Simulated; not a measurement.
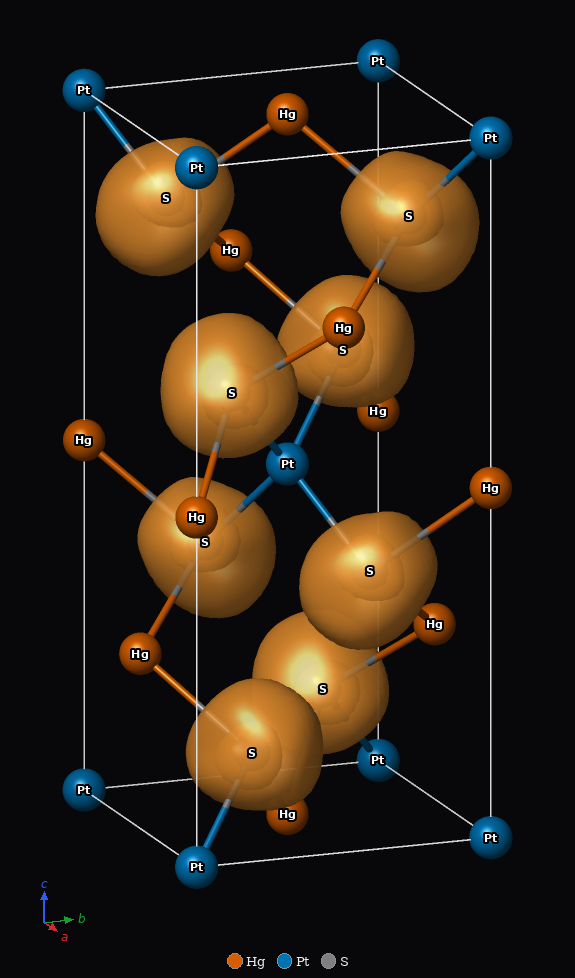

*Hg2PtS4. Isosurface of the electron localisation function at 0.7 (orange), seen slightly off an axis. Only the valence region is drawn (cores and ρ < 0.01 e/Å³ removed). Sticks mark near contacts.*

Space group I-4; a cell that goes back to a database of computed crystals (as listed there, or changed since), not necessarily the ambient phase; started from the Al2ZnS4-82 prototype, which need not be the ambient phase.

All numbers below come from DFT, r2SCAN+rVV10, plane waves, PAW.

Core electrons are frozen (PAW), and the valence fields are smoothed inside the atomic spheres.

### Describe the localisation domains.

The ELF exceeds this value in eight regions wrapped around S (the valence shell of each), counted in one cell of 14 atoms. Regions shared between cells count once.

Values along some short contacts:
Pt–S (2.27 Å): the ELF peaks at about 0.80 in the valence shell of S, 0.8 Å from its nucleus, and is about 0.45 at the midpoint. Hg–S (2.54 Å): the ELF peaks at about 0.85 in the valence shell of S, 0.8 Å from its nucleus, and drops to about 0.20 between the two atoms.

Cost: the r2SCAN+rVV10 relaxation behind this (7 atoms in its input) needed 2.9 min of wall time on 4 threads of Arm Neoverse V1, with a peak memory of 1.5 GiB. Command: `dft run input.yaml --threads 4 --pin off --max-ram 4608MiB --backend cpu --events-out ev --progress --plain --runs-dir out`. The host was shared, so the time is rough. The program was a development build.
